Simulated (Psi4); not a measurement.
## Run report: Si$_{2}$PH$_{7}$, energy and gradient calculation

The run: energy and gradient calculation of Si$_{2}$PH$_{7}$, SMILES [SiH3]P[SiH3]. Method and program: r2SCAN/aug-cc-pVDZ, RKS (Psi4 1.11).

The geometry comes from this level: PBE0-D4/def2-TZVP.

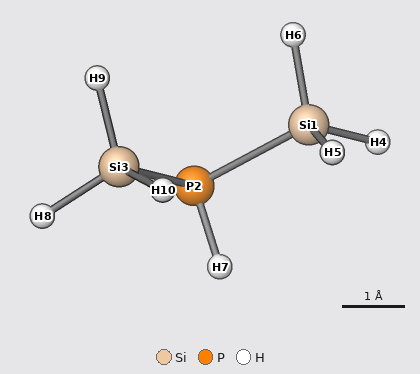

*The input geometry (ball-and-stick view, seen at a tilt; atoms are numbered from 1 in the order of the input).*

### Results in brief

| quantity | value |
| --- | --- |
| outcome | converged |
| total energy | −924.454868 hartree |
| basis functions | 144 |
| largest force | 0.420 eV/Å |
| HOMO | −6.66 eV |
| LUMO | −0.50 eV |
| dipole moment | 0.67 D |
| hardware | 1 thread of Intel Xeon @ 2.90GHz (Ice Lake), 16 GiB of memory available, shared host |
| wall time | 49 s |
| peak memory | 1.1 GiB |

### The input (input.inp)
```
memory 1600 MB

molecule geom {
  Si    -1.293600     0.739000    -0.772200
  P     -0.480900    -1.286900    -0.226900
  Si     1.218600    -0.517700     1.031000
  H     -2.304600     0.574000    -1.848800
  H     -0.250300     1.695000    -1.230100
  H     -1.956000     1.292600     0.437500
  H      0.301300    -1.417200    -1.407700
  H      2.134200    -1.647000     1.338800
  H      0.636600    -0.003100     2.298000
  H      1.994800     0.571500     0.380300
  units angstrom
  symmetry c1
}

set globals {
  basis    aug-cc-pVDZ
  scf_type df
  guess    sadno
}

E = gradient('r2scan')
```

Launch command:
```bash
psi4 input.inp input.out -n 1
```

### Output
```
Psi4 1.11 release

gradient() will perform analytic gradient computation.

   => Loading Basis Set <=

    Name: AUG-CC-PVDZ
    Role: ORBITAL
    Keyword: BASIS

         ---------------------------------------------------------
                                   SCF
                              RKS Reference
                        1 Threads,   1525 MiB Core
         ---------------------------------------------------------

  ==> Geometry <==

    Molecular point group: c1
    Full point group: C1

    Geometry (in Angstrom), charge = 0, multiplicity = 1:

       Center              X                  Y                   Z               Mass
    ------------   -----------------  -----------------  -----------------  -----------------
         SI          -1.118745956961     1.085817105338    -0.774117716586    27.976926534650
         P           -0.306045956961    -0.940082894662    -0.228817716586    30.973761998420
         SI           1.393454043039    -0.170882894662     1.029082283414    27.976926534650
         H           -2.129745956961     0.920817105338    -1.850717716586     1.007825032230
         H           -0.075445956961     2.041817105338    -1.232017716586     1.007825032230
         H           -1.781145956961     1.639417105338     0.435582283414     1.007825032230
         H            0.476154043039    -1.070382894662    -1.409617716586     1.007825032230
         H            2.309054043039    -1.300182894662     1.336882283414     1.007825032230
         H            0.811454043039     0.343717105338     2.296082283414     1.007825032230
         H            2.169654043039     0.918317105338     0.378382283414     1.007825032230

  Running in c1 symmetry.

  Rotational constants: A =      0.27021  B =      0.08795  C =      0.07071 [cm^-1]
  Rotational constants: A =   8100.72261  B =   2636.61678  C =   2119.72464 [MHz]
  Nuclear repulsion =  200.890499752678608

  Charge       = 0
  Multiplicity = 1
  Electrons    = 50
  Nalpha       = 25
  Nbeta        = 25

  ==> Algorithm <==

  SCF Algorithm Type is DF.
  DIIS enabled.
  MOM disabled.
  Fractional occupation disabled.
  Guess Type is SADNO.
  Energy threshold   = 1.00e-08
  Density threshold  = 1.00e-08
  Integral threshold = 1.00e-12

  ==> Primary Basis <==

  Basis Set: AUG-CC-PVDZ
    Blend: AUG-CC-PVDZ
    Number of shells: 68
    Number of basis functions: 144
    Number of Cartesian functions: 150
    Spherical Harmonics?: true
    Max angular momentum: 2

  ==> DFT Potential <==

   => LibXC <=

    Version 7.1.2

   => Composite Functional: R2SCAN <=

    r2SCAN Meta-GGA XC Functional  (0.1021/acs.jpclett.0c02405)

    Deriv               =              1
    GGA                 =           TRUE
    Meta                =           TRUE

    Exchange Hybrid     =          FALSE
    MP2 Hybrid          =          FALSE

   => Exchange Functionals <=

    1.0000   XC_MGGA_X_R2SCAN

   => Correlation Functionals <=

    1.0000   XC_MGGA_C_R2SCAN

   => LibXC Density Thresholds  <==

    XC_MGGA_C_R2SCAN:  1.00E-15
    XC_MGGA_X_R2SCAN:  1.00E-11

   => Molecular Quadrature <=

    Radial Scheme          =       TREUTLER
    Pruning Scheme         =           NONE
    Nuclear Scheme         =       TREUTLER

    Blocking Scheme        =         OCTREE
    BS radius alpha        =              1
    Pruning alpha          =              1
    Radial Points          =             75
    Spherical Points       =            302
    Total Points           =         217968
    Total Blocks           =           1693
    Max Points             =            256
    Max Functions          =            144
    Weights Tolerance      =       1.00E-15

   => Loading Basis Set <=

    Name: (AUG-CC-PVDZ AUX)
    Role: JKFIT
    Keyword: DF_BASIS_SCF

  ==> Integral Setup <==

  DFHelper Memory: AOs need 0.100 GiB; user supplied 0.100 GiB.
  SCF_SUBTYPE=INCORE selected. In-core MEM_DF algorithm will be used.
  Using in-core AOs.

  ==> MemDFJK: Density-Fitted J/K Matrices <==

    J tasked:                   Yes
    K tasked:                    No
    wK tasked:                   No
    Memory [MiB]:               102
    Algorithm:                 Core
    Schwarz Cutoff:           1E-12
    Mask sparsity (%):       0.3665
    Fitting Condition:        1E-10

   => Auxiliary Basis Set <=

  Basis Set: (AUG-CC-PVDZ AUX)
    Blend: AUG-CC-PVDZ-JKFIT
    Number of shells: 204
    Number of basis functions: 608
    Number of Cartesian functions: 695
    Spherical Harmonics?: true
    Max angular momentum: 3

  Cached 33.4% of DFT collocation blocks in 0.715 [GiB].

  Minimum eigenvalue in the overlap matrix is 1.6751634028E-04.
  Reciprocal condition number of the overlap matrix is 1.5363883955E-05.
    Using symmetric orthogonalization.

  ==> Pre-Iterations <==

   -------------------------------------------------------
    Irrep   Nso     Nmo     Nalpha   Nbeta   Ndocc  Nsocc
   -------------------------------------------------------
     A        144     144      25      25      25       0
   -------------------------------------------------------
    Total     144     144      25      25      25       0
   -------------------------------------------------------

  ==> Iterations <==

                           Total Energy        Delta E     RMS |[F,P]|

   @DF-RKS iter   1:  -923.35224261889334   -9.23352e+02   8.77604e-03 ADIIS/DIIS
   @DF-RKS iter   2:  -924.07356134228075   -7.21319e-01   4.57866e-03 ADIIS/DIIS
   @DF-RKS iter   3:  -924.33030069345909   -2.56739e-01   2.69494e-03 ADIIS/DIIS
   @DF-RKS iter   4:  -924.44950179088073   -1.19201e-01   5.52250e-04 ADIIS/DIIS
   @DF-RKS iter   5:  -924.45379697782869   -4.29519e-03   2.41028e-04 ADIIS/DIIS
   @DF-RKS iter   6:  -924.45483663901643   -1.03966e-03   4.13253e-05 DIIS
   @DF-RKS iter   7:  -924.45486699639480   -3.03574e-05   6.98530e-06 DIIS
   @DF-RKS iter   8:  -924.45486769283457   -6.96440e-07   3.07896e-06 DIIS
   @DF-RKS iter   9:  -924.45486785883031   -1.65996e-07   8.06950e-07 DIIS
   @DF-RKS iter  10:  -924.45486787103846   -1.22081e-08   1.05041e-07 DIIS
   @DF-RKS iter  11:  -924.45486787125083   -2.12367e-10   1.71740e-08 DIIS
   @DF-RKS iter  12:  -924.45486787125560   -4.77485e-12   2.12020e-09 DIIS
  Energy and wave function converged.

  ==> Post-Iterations <==

   Electrons on quadrature grid:
      Ntotal   =   50.0001107036 ; deviation = 1.107e-04

    Orbital Energies [Eh]
    ---------------------

    Doubly Occupied:

       1A    -76.774617     2A    -65.856930     3A    -65.856917
       4A     -6.473755     5A     -5.222559     6A     -5.222546
       7A     -4.618534     8A     -4.617476     9A     -4.615091
      10A     -3.565169    11A     -3.565159    12A     -3.563869
      13A     -3.563860    14A     -3.563779    15A     -3.563770
      16A     -0.622522    17A     -0.509297    18A     -0.483067
      19A     -0.365352    20A     -0.344454    21A     -0.330426
      22A     -0.324576    23A     -0.313464    24A     -0.285960
      25A     -0.244766

    Virtual:

      26A     -0.018320    27A     -0.016521    28A     -0.011687
      29A     -0.010569    30A      0.010186    31A      0.023162
      32A      0.030099    33A      0.037587    34A      0.044734
      35A      0.049948    36A      0.050482    37A      0.065641
      38A      0.069358    39A      0.074764    40A      0.083904
      41A      0.086703    42A      0.090809    43A      0.103541
      44A      0.108993    45A      0.119014    46A      0.120530
      47A      0.129319    48A      0.134664    49A      0.138054
      50A      0.141181    51A      0.150907    52A      0.161449
      53A      0.162471    54A      0.178138    55A      0.188027
      56A      0.213443    57A      0.221789    58A      0.256574
      59A      0.261295    60A      0.264127    61A      0.274273
      62A      0.276399    63A      0.290388    64A      0.301768
      65A      0.312909    66A      0.315378    67A      0.319464
      68A      0.325513    69A      0.345076    70A      0.350975
      71A      0.358356    72A      0.376478    73A      0.395267
      74A      0.400246    75A      0.411690    76A      0.418957
      77A      0.427553    78A      0.435253    79A      0.447078
      80A      0.450809    81A      0.485535    82A      0.487206
      83A      0.488010    84A      0.496488    85A      0.520439
      86A      0.531115    87A      0.536568    88A      0.558498
      89A      0.559394    90A      0.561208    91A      0.574902
      92A      0.591725    93A      0.615512    94A      0.618730
      95A      0.651986    96A      0.664198    97A      0.667502
      98A      0.691109    99A      0.711137   100A      0.721763
     101A      0.739192   102A      0.740550   103A      0.780034
     104A      0.804689   105A      0.816845   106A      0.827748
     107A      0.846602   108A      0.864870   109A      0.866424
     110A      0.890177   111A      0.917290   112A      0.947754
     113A      0.974198   114A      0.986505   115A      1.096160
     116A      1.117741   117A      1.128689   118A      1.169997
     119A      1.186268   120A      1.224439   121A      1.305324
     122A      1.372018   123A      1.568764   124A      1.572569
     125A      1.618691   126A      1.656545   127A      1.713582
     128A      1.717749   129A      1.745226   130A      1.748938
     131A      1.812111   132A      1.817153   133A      1.840698
     134A      1.885848   135A      1.899011   136A      1.911778
     137A      1.933521   138A      1.952231   139A      1.969340
     140A      2.054056   141A      2.087380   142A      2.101197
     143A      2.112513   144A      2.124713

    Final Occupation by Irrep:
              A
    DOCC [    25 ]
    NA   [    25 ]
    NB   [    25 ]

  @DF-RKS Final Energy:  -924.45486787125560

   => Energetics <=

    Nuclear Repulsion Energy =            200.8904997526786076
    One-Electron Energy =               -1678.7103687005869688
    Two-Electron Energy =                 620.9359534376030751
    DFT Exchange-Correlation Energy =     -67.5709523609503151
    Empirical Dispersion Energy =           0.0000000000000000
    VV10 Nonlocal Energy =                  0.0000000000000000
    Total Energy =                       -924.4548678712556011

Computation Completed

Properties will be evaluated at   0.000000,   0.000000,   0.000000 [a0]

Properties computed using the SCF density matrix

 Multipole Moments:

 ------------------------------------------------------------------------------------
     Multipole            Electronic (a.u.)      Nuclear  (a.u.)        Total (a.u.)
 ------------------------------------------------------------------------------------

 L = 1.  Multiply by 2.5417464519 to convert [e a0] to [Debye]
 Dipole X            :         -1.7863679            1.9562486            0.1698806
 Dipole Y            :         -4.0084406            4.1599586            0.1515180
 Dipole Z            :         -0.3044985            0.1735036           -0.1309948
 Magnitude           :                                                    0.2626343

 ------------------------------------------------------------------------------------

	total time  =         41 seconds =       0.68 minutes

         ------------------------------------------------------------
                                   SCF GRAD
         ------------------------------------------------------------

  ==> Geometry <==

    Molecular point group: c1
    Full point group: C1

    Geometry (in Angstrom), charge = 0, multiplicity = 1:

       Center              X                  Y                   Z               Mass
    ------------   -----------------  -----------------  -----------------  -----------------
         SI          -1.118745956961     1.085817105338    -0.774117716586    27.976926534650
         P           -0.306045956961    -0.940082894662    -0.228817716586    30.973761998420
         SI           1.393454043039    -0.170882894662     1.029082283414    27.976926534650
         H           -2.129745956961     0.920817105338    -1.850717716586     1.007825032230
         H           -0.075445956961     2.041817105338    -1.232017716586     1.007825032230
         H           -1.781145956961     1.639417105338     0.435582283414     1.007825032230
         H            0.476154043039    -1.070382894662    -1.409617716586     1.007825032230
         H            2.309054043039    -1.300182894662     1.336882283414     1.007825032230
         H            0.811454043039     0.343717105338     2.296082283414     1.007825032230
         H            2.169654043039     0.918317105338     0.378382283414     1.007825032230

  Nuclear repulsion =  200.890499752678608

  ==> Basis Set <==

  Basis Set: AUG-CC-PVDZ
    Blend: AUG-CC-PVDZ
    Number of shells: 68
    Number of basis functions: 144
    Number of Cartesian functions: 150
    Spherical Harmonics?: true
    Max angular momentum: 2

  ==> DFJKGrad: Density-Fitted SCF Gradients <==

    Gradient:                    1
    J tasked:                  Yes
    K tasked:                   No
    wK tasked:                  No
    Integrals threads:           1
    Memory [MiB]:             1144
    Schwarz Cutoff:          1E-12
    Fitting Condition:       1E-10

   => Auxiliary Basis Set <=

  Basis Set: (AUG-CC-PVDZ AUX)
    Blend: AUG-CC-PVDZ-JKFIT
    Number of shells: 204
    Number of basis functions: 608
    Number of Cartesian functions: 695
    Spherical Harmonics?: true
    Max angular momentum: 3

  ==> DFT Potential <==

   => LibXC <=

    Version 7.1.2

   => Composite Functional: R2SCAN <=

    r2SCAN Meta-GGA XC Functional  (0.1021/acs.jpclett.0c02405)

    Deriv               =              1
    GGA                 =           TRUE
    Meta                =           TRUE

    Exchange Hybrid     =          FALSE
    MP2 Hybrid          =          FALSE

   => Exchange Functionals <=

    1.0000   XC_MGGA_X_R2SCAN

   => Correlation Functionals <=

    1.0000   XC_MGGA_C_R2SCAN

   => LibXC Density Thresholds  <==

    XC_MGGA_C_R2SCAN:  1.00E-15
    XC_MGGA_X_R2SCAN:  1.00E-11

   => Molecular Quadrature <=

    Radial Scheme          =       TREUTLER
    Pruning Scheme         =           NONE
    Nuclear Scheme         =       TREUTLER

    Blocking Scheme        =         OCTREE
    BS radius alpha        =              1
    Pruning alpha          =              1
    Radial Points          =             75
    Spherical Points       =            302
    Total Points           =         217968
    Total Blocks           =           1693
    Max Points             =            256
    Max Functions          =            144
    Weights Tolerance      =       1.00E-15

  -Total Gradient:
     Atom            X                  Y                   Z
    ------   -----------------  -----------------  -----------------
       1        0.001212785183    -0.001772006949     0.000814031764
       2        0.004949322716     0.005858049545    -0.002817435872
       3       -0.001825717290    -0.000277174500    -0.001366849858
       4        0.002580191948     0.000405284531     0.002662448232
       5       -0.002801335556    -0.002397768435     0.001210887817
       6        0.001654182576    -0.001360874771    -0.003017606608
       7       -0.003082732581     0.000620096035     0.004717268125
       8       -0.002279067696     0.002837835589    -0.000828312585
       9        0.001458014759    -0.001255834682    -0.003133095652
      10       -0.001963046340    -0.002793812015     0.001799378997

	total time  =          7 seconds =       0.12 minutes

    Psi4 run time: 0:00:47.76
```

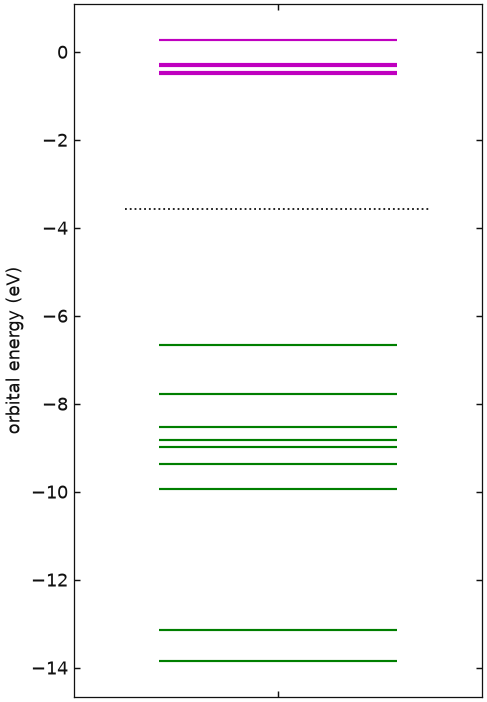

*Orbital energies near the frontier; the dotted line parts filled from empty levels, and levels within 0.02 eV of each other stand side by side.*

Highest filled −6.66 eV, lowest empty −0.50 eV, 6.16 eV apart.
